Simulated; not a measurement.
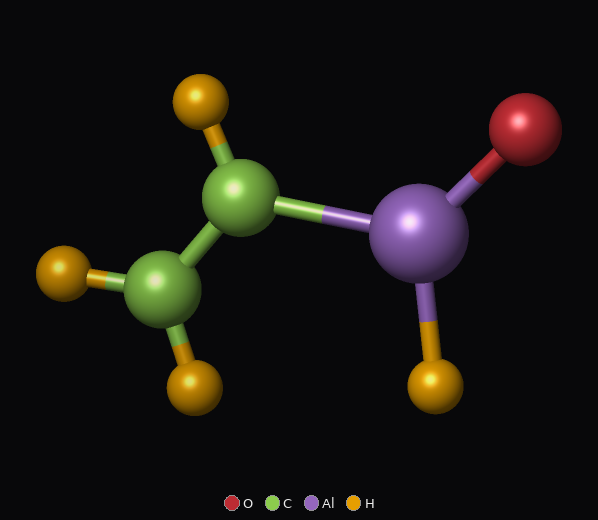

The species has charge −1 and is a spin singlet. The computed structure is the end point of a PBE-D4/def2-SVPD optimisation. No frequency run is at hand to confirm it as a minimum.

Describe the molecule.

Formula C2H4AlO(-). This geometry has Cs symmetry. All atoms lie on one plane. Coordination: 2 C trigonal planar; 1 Al trigonal planar.

Timing: the calculation behind this (8 atoms in its input) took 17 s of wall time on 2 threads of Arm Neoverse V2. The host was shared with other jobs. The program was a development build.
